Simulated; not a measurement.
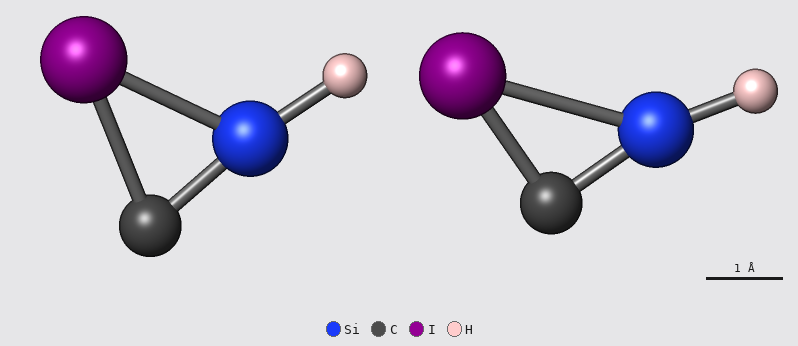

Two geometries of CHISi, drawn at one scale. One is the start of a relaxation, the other its converged end. The picture is a ball-and-stick view, seen at a tilt.

Method: RKS PBE-D4/def2-SVP. (force threshold 0.03 eV/Å; at most 250 steps)

Q: Which geometry has the lower energy?

A: The left one is the relaxed one. The energy falls by 38.6 kJ/mol in 11 accepted moves (14 points after the start). Largest force component: 1.6 eV/Å at the start, 0.025 eV/Å at the end. The line search rejected the trial steps at points 9, 11, 13 of the run, counted from 0. The forces were under the threshold at step 7 (counted from 0), but the run went on from there. The atom that moves furthest after the best rigid fit is the I atom (0.35 Å). Largest moves by element: I 0.35 Å, C 0.32 Å, H 0.27 Å, Si 0.15 Å. Near-neighbour distances that change, for instance: C–I 2.174 → 2.515 Å, I–Si 2.746 → 2.540 Å, H–Si 1.420 → 1.513 Å, C–Si 1.702 → 1.770 Å. Among the angles between lasting bonds that change: I–Si–H 141.2° → 119.0°, Si–C–I 89.4° → 70.3°, C–Si–I 52.3° → 68.7°. Cost: 13 s on 2 threads of Arm Neoverse V2, on a shared host.
